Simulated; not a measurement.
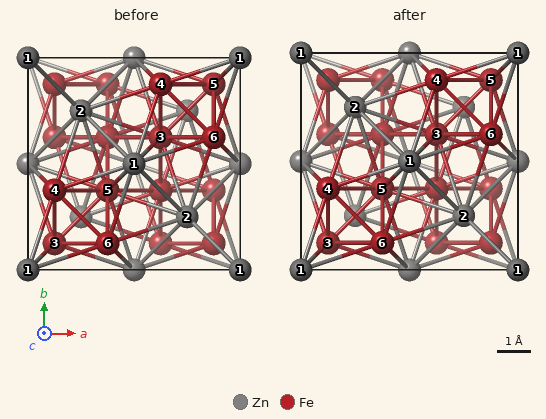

The structure of solid ZnFe2 (built on the cubic Laves (C15)_227 type) (coarse preliminary run) before (left) and after (right) a relaxation, at one scale.

A ball-and-stick model of the conventional cell (4 times the calculation's cell), seen along the c axis. Lengths and directions refer to the drawn axes.

Case: cubic Laves (C15) type (Fd-3m, No. 227).

The calculation used an electronic-structure code, DFT PBE, scalar-relativistic, plane waves, PAW. Set-up: plane-wave cutoff 420 eV; k-point mesh 4 × 4 × 4; occupations gaussian; smearing width 0.1 eV; collinear spin; cell and atoms relaxed; force threshold 0.04 eV/Å; at most 70 steps.

Summarise the run.

Answer. The atoms keep their places relative to the cell (all moves are under 0.005 Å). The drawn cell changes as follows: a = b = c 6.613 → 6.763 Å (+2.3 %); the volume changes by +6.9 %. Some distances before and after: Zn1–Zn2 2.864 → 2.928 Å, Zn1–Fe3 2.742 → 2.804 Å, Fe3–Fe4 2.338 → 2.391 Å. The space group stays Fd-3m (No. 227). The energy falls by 28.5 meV per atom in 2 accepted moves (3 points after the start). All forces vanish by symmetry, so only the cell relaxes. Pressure: 11.09 GPa at the start and 0.36 GPa at the end. At 1 point the geometry stayed and the basis and grid were re-selected for the new cell (energy shift of 0.8 meV per atom at most each time).

A run of the PBE cell relaxation behind this (6 atoms in its input) took 29 s on one thread of Arm Neoverse V1, with a peak memory of 0.39 GiB. The command was `dft run input.yaml --threads 1 --pin off --max-ram 2560MiB --backend cpu --events-out ev --progress --plain --runs-dir out`. The host was shared with other jobs. The program was a development build.
